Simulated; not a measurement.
# Band structure of 2H-ZrCl₂ bilayer, 2H (AA')

2H-ZrCl₂ bilayer, 2H (AA'), with a = 3.332 Å in the plane. The bands below were taken from an LDA calculation by the program (a plane-wave cutoff of 420 eV and 18 × 18 × 1 k-points). Zero is the top of the valence band.

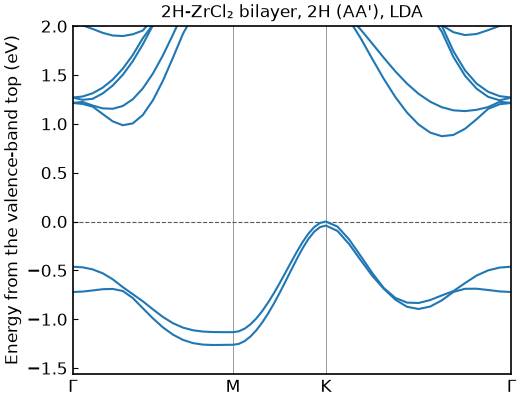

Along this path the valence-band top lies at K and the conduction-band bottom between Γ and K (about 38 % of the way from Γ). That makes an indirect gap of 0.87 eV. Vertical transitions start at 1.58 eV, between Γ and K (about 25 % of the way from Γ). The uppermost set of filled bands, two in number, spans 1.3 eV on these lines. Gaps from LDA tend to fall short of measured ones, often by a third or more.

| point | highest filled (eV) | lowest empty (eV) | difference (eV) |
| --- | --- | --- | --- |
| Γ | −0.46 | 1.21 | 1.68 |
| M | −1.13 | 2.23 | 3.37 |
| K | 0.00 | 2.15 | 2.15 |

Some of these levels lie outside the frame of the plot.

The run (SCF, bands and DOS, LDA, ZrCl2, 6 atoms, k-mesh 18×18×1, cutoff 420 eV) took 47 s on 4 threads of Arm Neoverse N1, shared host.
